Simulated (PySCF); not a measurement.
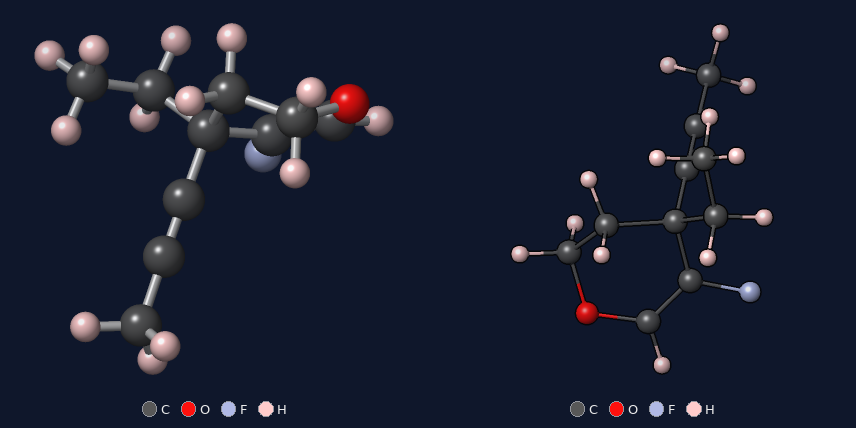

The same structure drawn twice, from different directions.

The computed structure is the end point of a PBE0-D3(BJ)/def2-SVP optimisation. No frequency run is at hand to confirm it as a minimum.

What does the picture show?

It has 25 atoms: 10 carbon, 13 hydrogen, 1 fluorine and 1 oxygen (C10H13FO). SMILES: `CC#C[C@@]1(CC)CCOC=C1F`. Independent rings (smallest set): 1 of 6 members. Among its groups: ether, alkene, alkyne, C–F bond. The point group is C1. Coordination: 6 C tetrahedral; 2 C linear; 1 O bent; 2 C trigonal planar.

The parts below concern this one geometry. Atoms keep their numbers from picture to picture.

### Geometry

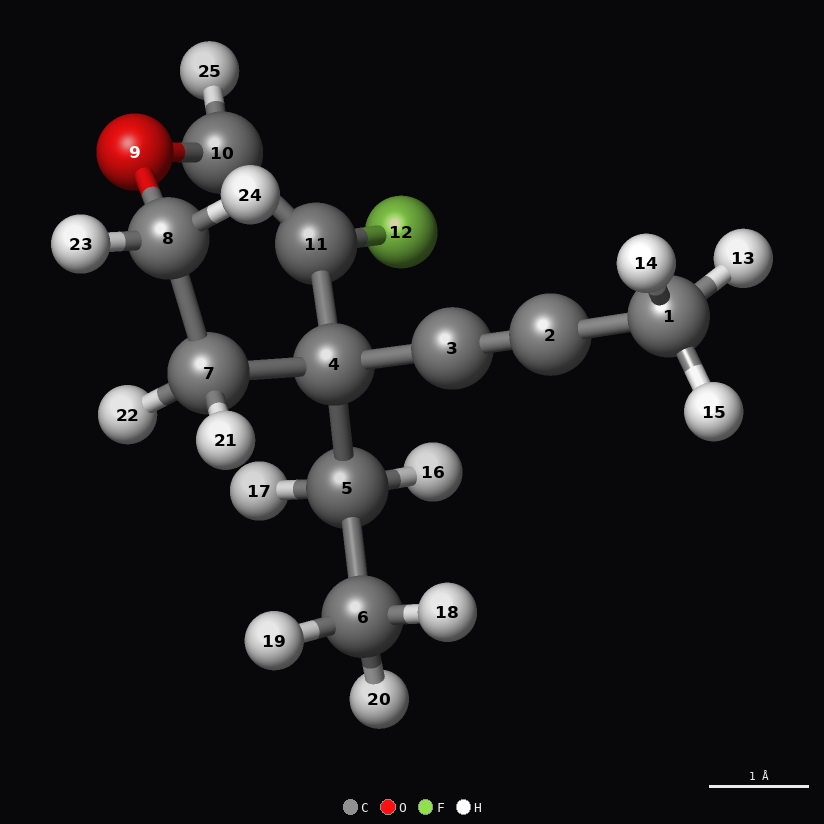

No frequency run is at hand to confirm it as a minimum.

Estimate the angles C1–C2–C3, C2–C1–H14, C3–C4–C11, C4–C5–C6, C4–C11–F12, C5–C6–H19, C6–C5–H17, C7–C4–C11, C7–C8–H24, C8–C7–H21, C8–C7–H22, C10–C11–F12.

```
      angle  degrees
   C1–C2–C3    179.1
  C2–C1–H14    111.2
  C3–C4–C11    109.4
   C4–C5–C6    114.3
 C4–C11–F12    115.6
  C5–C6–H19    112.1
  C6–C5–H17    110.5
  C7–C4–C11    106.0
  C7–C8–H24    109.6
  C8–C7–H21    109.8
  C8–C7–H22    109.1
C10–C11–F12    119.5
```

### Ring current

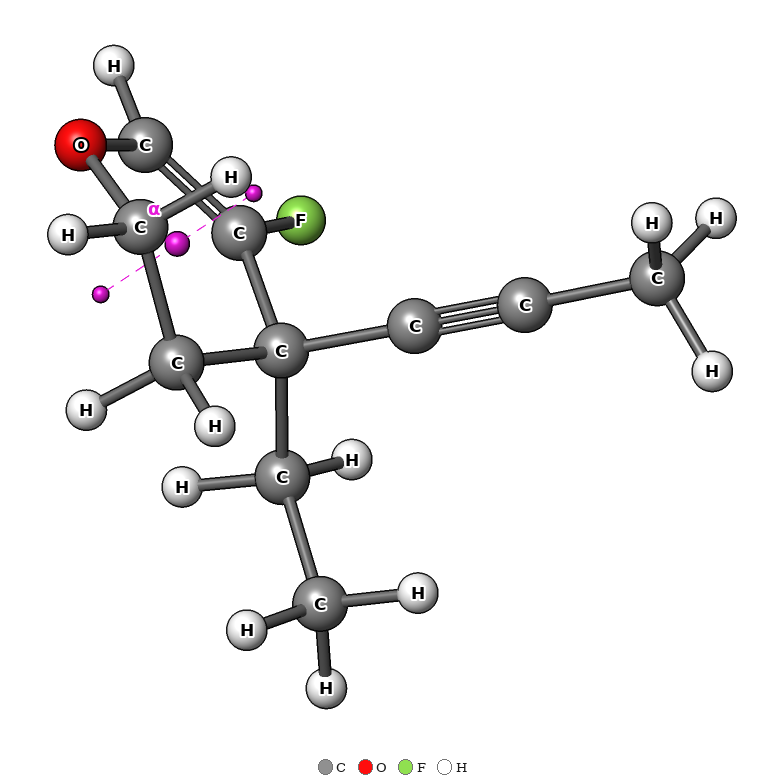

The small points mark where nucleus-independent chemical shifts (NICS) were computed: at the centre of each lettered ring and 1 Å above and below it. No frequency run is at hand to confirm it as a minimum. Method: GIAO PBE0/pcSseg-1 NMR shielding, non-relativistic, gas phase (PySCF 2.14.0).

Give NICS(0), NICS(1) and the out-of-plane component NICS(1)zz for each ring (means of the two sides).

```
ring  members  NICS(0)  NICS(1)  NICS(1)zz
   α      C5O     −3.5     −2.7        0.8
```

Values in ppm.

What do the values say about the ring currents?

Answer. Ring α: weak, as in a non-aromatic ring. NICS is one index among several.

### Excitation

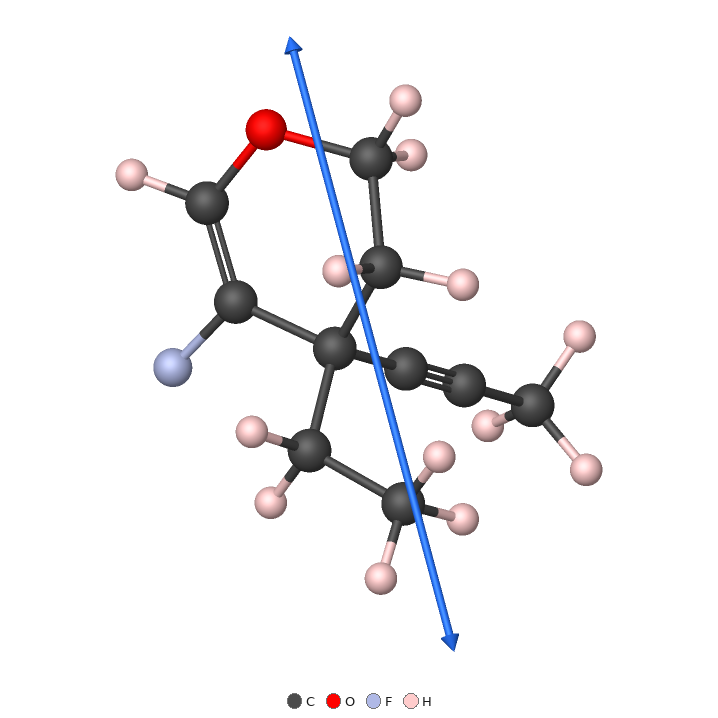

The double arrow shows the direction of the transition dipole to excited singlet state 5 (its length means nothing). No frequency run is at hand to confirm it as a minimum. Method: TDDFT B3LYP/def2-SVPD, vertical, gas phase, core orbitals frozen in the response (PySCF 2.14.0).

Give its energy, strength and character.

Answer. 6.29 eV (197 nm), oscillator strength 0.022, of mixed character, with the largest part HOMO → LUMO+4 (weight 0.40); transition dipole 0.96 D.

### Spin–spin coupling

No frequency run is at hand to confirm it as a minimum. Level of theory: B3LYP/pcJ-1 indirect spin-spin coupling, non-relativistic, gas phase (PySCF 2.14.0). Isotopes: 13C, 19F, 1H, 17O.

Give the spin–spin coupling constants of these pairs, with the number of bonds between them: C11/F12, C4/F12, C10/F12, C3/F12, C5/F12, C7/F12, O9/F12, F12/H25.

```
    pair  bonds apart  J (Hz)
C11, F12            1  −314.0
 C4, F12            2    19.9
C10, F12            2    42.0
 C3, F12            3    −5.3
 C5, F12            3     4.8
 C7, F12            3     2.5
 O9, F12            3    19.7
F12, H25            3     4.9
```

Density functionals are unreliable for couplings to fluorine, so those rows may be far off.

### Polarisability

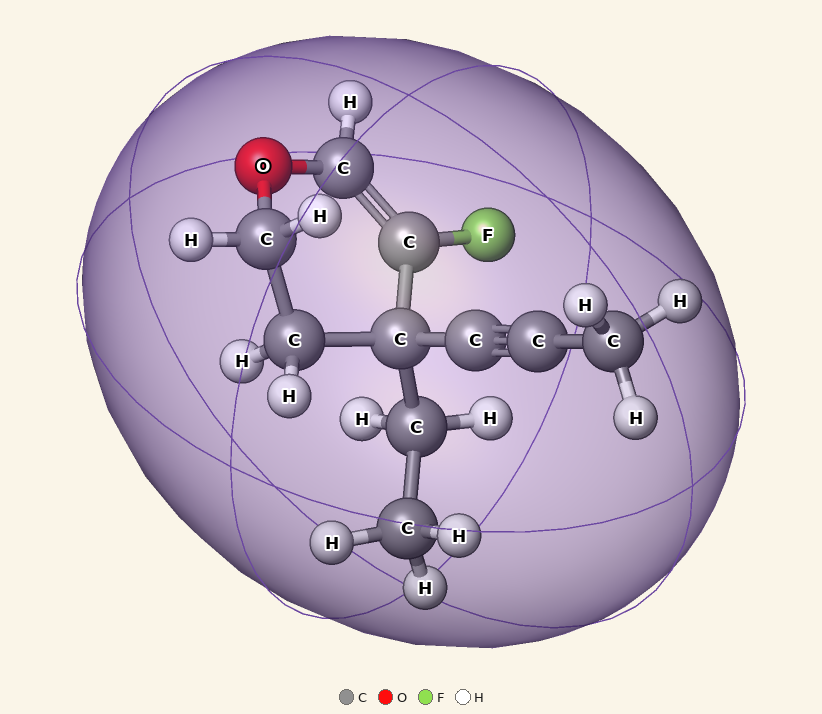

The ellipsoid shows the static dipole polarisability: its half-axes are proportional to the principal values. No frequency run is at hand to confirm it as a minimum. Computed with B3LYP/def2-SVPD (PySCF 2.14.0).

How large and how anisotropic is the polarisability?

Answer. Principal values 104.8, 117.1, 142.1 bohr³; mean 121.4 bohr³ (17.98 Å³); anisotropy 32.9 bohr³, so the longest axis is 1.36 times the shortest.

Wall-clock times with 25 atoms in the input: PBE0/pcSseg-1 NMR shielding, 2.2 min; TDDFT B3LYP/def2-SVPD, 3.2 min; PBE0-D3(BJ)/def2-SVP geometry optimisation, 4.9 min; B3LYP/pcJ-1 indirect spin-spin coupling, 5.4 min. They ran on 2 threads of Intel Xeon at 2.7 GHz. This isn't a like-for-like benchmark. The hosts were shared with other jobs.
